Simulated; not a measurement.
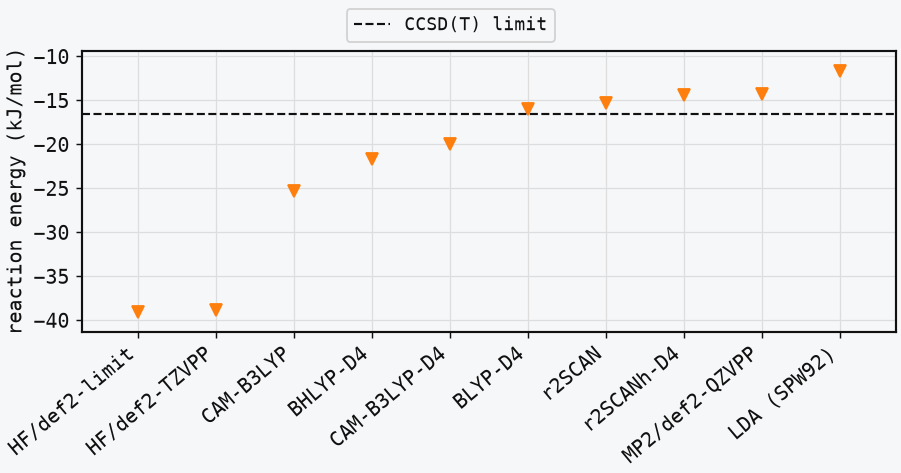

Electronic reaction energy of CH₆FNOSi (C[Si](N)(O)F) + H₂ ([H][H]) → SiNH₄OF (N[SiH](O)F) + CH₄ (C) (SMILES in brackets) at several levels (functionals in def2-TZVPP unless a basis is named), isolated molecules at PBE0-D4 triple-zeta geometries, minima by their frequencies, no zero-point or thermal terms. The line is frozen-core CCSD(T) at the basis limit (MP2 extrapolated from triple and quadruple zeta, plus CCSD(T) less MP2 in a smaller set). No dispersion term is added to CAM-B3LYP and r2SCAN. The distance of MP2/def2-QZVPP to the limit includes basis error.

> Which level comes closest to the line (CCSD(T) limit), and which misses most?

Closest BLYP-D4 (−16.0 kJ/mol), against −16.6 kJ/mol; farthest HF/def2-limit (−39.1 kJ/mol).

> Give the values.

```csv
level,kJ/mol,less CCSD(T) limit
HF/def2-limit,−39.1,−22.5
HF/def2-TZVPP,−38.8,−22.2
CAM-B3LYP,−25.3,−8.7
BHLYP-D4,−21.6,−5.0
CAM-B3LYP-D4,−19.9,−3.3
BLYP-D4,−16.0,0.6
r2SCAN,−15.3,1.3
r2SCANh-D4,−14.4,2.2
MP2/def2-QZVPP,−14.2,2.4
LDA (SPW92),−11.6,5.0
CCSD(T) limit,−16.6,0.0
```
